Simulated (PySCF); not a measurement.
**NMR shielding calculation, with input and output: C$_{3}$H$_{12}$OSSi$_{2}$**

- system: C$_{3}$H$_{12}$OSSi$_{2}$
- method: GIAO PBE0/pcSseg-1 NMR shielding, non-relativistic, gas phase (PySCF 2.14.0)

The geometry comes from this level: GFN2-xTB. Figures and captions count atoms from 1; the log counts them from 0 in places.

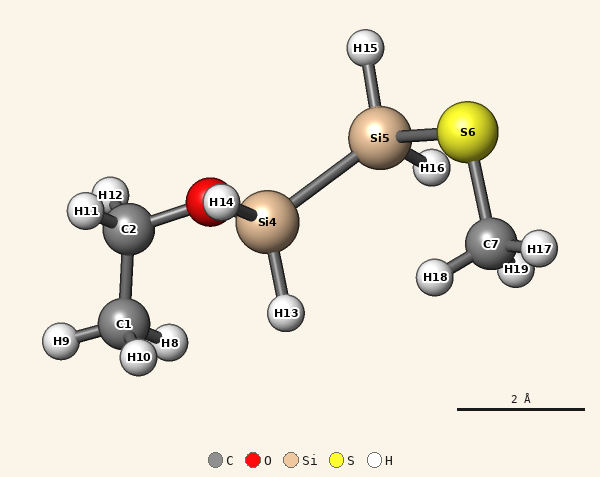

Fig. 1: The structure as given in the input (ball-and-stick view, seen at a tilt; atoms are numbered from 1 in the order of the input).

### Key numbers

| quantity | value |
| --- | --- |
| outcome | converged |
| total energy | −1173.303751 hartree |
| HOMO | −6.53 eV |
| LUMO | −0.62 eV |
| dipole moment | 3.13 D |
| isotropic shielding, C | 122.4 to 170.4 ppm |
| isotropic shielding, O | 321.9 ppm |
| isotropic shielding, Si | 386.7 to 406.3 ppm |
| isotropic shielding, S | 731.2 ppm |
| isotropic shielding, H | 26.1 to 30.7 ppm |
| hardware | 1 CPU thread, shared host |
| wall time | 36 s |
| peak memory | 0.94 GiB |

### Input file
```
{"job": {"xc": "PBE0", "basis": "pcSseg-1", "kind": "nmr", "pop": false}, "charge": 0, "multiplicity": 1}
C     -3.050875    -1.059800    -0.020011
C     -2.699757     0.419194    -0.035024
O     -1.353477     0.647624    -0.331915
Si    -0.030679     0.266483     0.518203
Si     1.507971     1.246299    -0.874219
S      3.457297     1.211162     0.041976
C      3.660656    -0.579142     0.297961
H     -2.763716    -1.517514    -0.963329
H     -4.120356    -1.184579     0.124192
H     -2.522503    -1.561212     0.786657
H     -2.936709     0.867986     0.936739
H     -3.279710     0.936777    -0.806677
H      0.106105    -1.194207     0.699818
H     -0.125142     0.774146     1.898437
H      1.384083     2.674701    -1.152027
H      1.703159     0.578096    -2.170042
H      4.656671    -0.728549     0.700752
H      2.915343    -0.935365     1.002572
H      3.566411    -1.094964    -0.652526
```

The first line tells a small driver script what to run in PySCF; the rest is the geometry in Å.

Launch command:
```bash
OMP_NUM_THREADS=1 python <driver script> task.json out
```

### The program's output
```
coarse grid: 16656 points
cycle   1  E = -1173.1555999947  dE =  5.153e-01  |g| = 6.938e-01  |ddm| = 3.787e+00
cycle   2  E = -1173.0266948383  dE =  1.289e-01  |g| = 1.083e+00  |ddm| = 1.638e+00
cycle   3  E = -1173.2483979689  dE = -2.217e-01  |g| = 1.122e-01  |ddm| = 1.139e+00
cycle   4  E = -1173.2507831847  dE = -2.385e-03  |g| = 4.069e-02  |ddm| = 1.420e-01
cycle   5  E = -1173.2511901967  dE = -4.070e-04  |g| = 6.393e-03  |ddm| = 4.825e-02
cycle   6  E = -1173.2511998099  dE = -9.613e-06  |g| = 1.978e-03  |ddm| = 1.009e-02
final grid: 144896 points
cycle   7  E = -1173.3037187758  dE = -2.033e-05  |g| = 1.240e-02  |ddm| = 2.427e-02
cycle   8  E = -1173.3036895442  dE =  2.923e-05  |g| = 1.733e-02  |ddm| = 2.042e-02
cycle   9  E = -1173.3037502068  dE = -6.066e-05  |g| = 1.486e-03  |ddm| = 1.291e-02
cycle  10  E = -1173.3037506641  dE = -4.573e-07  |g| = 1.874e-04  |ddm| = 1.493e-03
cycle  11  E = -1173.3037506717  dE = -7.515e-09  |g| = 6.996e-05  |ddm| = 2.788e-04
cycle  12  E = -1173.3037506729  dE = -1.256e-09  |g| = 2.128e-05  |ddm| = 8.928e-05
cycle  13  E = -1173.3037506730  dE = -1.064e-10  |g| = 3.052e-06  |ddm| = 1.921e-05
```

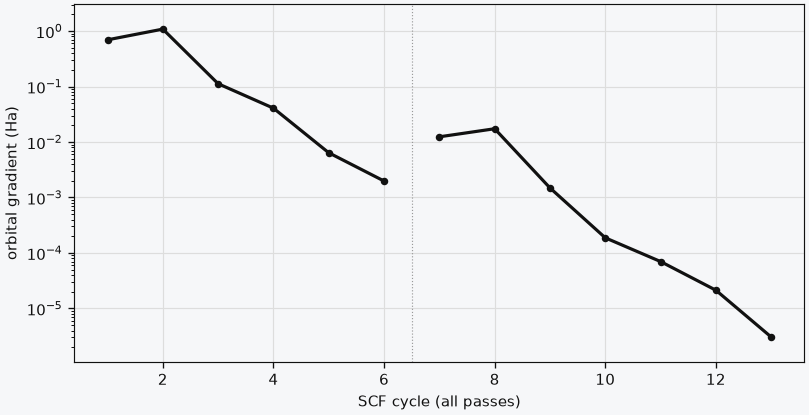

Fig. 2: Convergence of the self-consistent field: orbital gradient against the SCF cycle. The dotted line marks the change from a coarse to the final integration grid. The first 6 cycles use a coarse grid, the final grid takes over at cycle 7, and the field converges after 13 cycles in all.

```
converged SCF energy = -1173.3037506730

GIAO shielding tensors (ppm)
atom      isotropic    diamagn.    paramagn.     s11        s22        s33       span
  0 C      169.070     249.104     -80.034    152.760    170.643    183.807     31.047
  1 C      122.402     239.816    -117.414     92.272    106.491    168.444     76.173
  2 O      321.860     401.548     -79.688    253.920    341.124    370.537    116.617
  3 Si     386.743     882.492    -495.749    321.422    357.856    480.950    159.528
  4 Si     406.264     880.003    -473.739    367.125    391.961    459.707     92.582
  5 S      731.160    1057.483    -326.324    612.315    652.065    929.098    316.783
  6 C      170.383     252.157     -81.774    160.790    162.410    187.949     27.160
  7 H       30.513      30.362       0.151     26.983     28.824     35.733      8.750
  8 H       30.726      26.533       4.193     26.894     27.496     37.787     10.893
  9 H       30.155      30.942      -0.787     25.967     30.032     34.466      8.499
 10 H       27.973      28.887      -0.914     22.932     27.865     33.121     10.189
 11 H       27.653      28.064      -0.412     22.042     27.474     33.442     11.400
 12 H       26.084      32.440      -6.356     21.594     27.015     29.642      8.047
 13 H       26.496      30.926      -4.430     23.341     25.803     30.345      7.005
 14 H       27.013      29.428      -2.415     23.084     25.747     32.207      9.122
 15 H       26.804      30.219      -3.416     22.136     26.183     32.092      9.956
 16 H       29.687      28.068       1.619     23.846     26.904     38.312     14.466
 17 H       29.974      32.379      -2.405     24.004     29.026     36.892     12.888
 18 H       29.805      30.812      -1.007     25.052     27.417     36.945     11.893
```

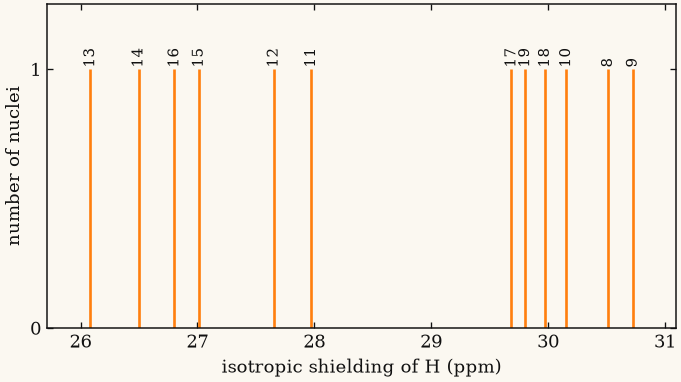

Fig. 3: Isotropic shieldings of the hydrogen nuclei in this fixed geometry, labelled by atom number; shielding grows to the right, so chemical shift grows to the left. The least shielded is H13 (26.1 ppm), the most shielded H9 (30.7 ppm).

Hardware: one thread of Arm Neoverse V1. The machine was shared with other jobs.
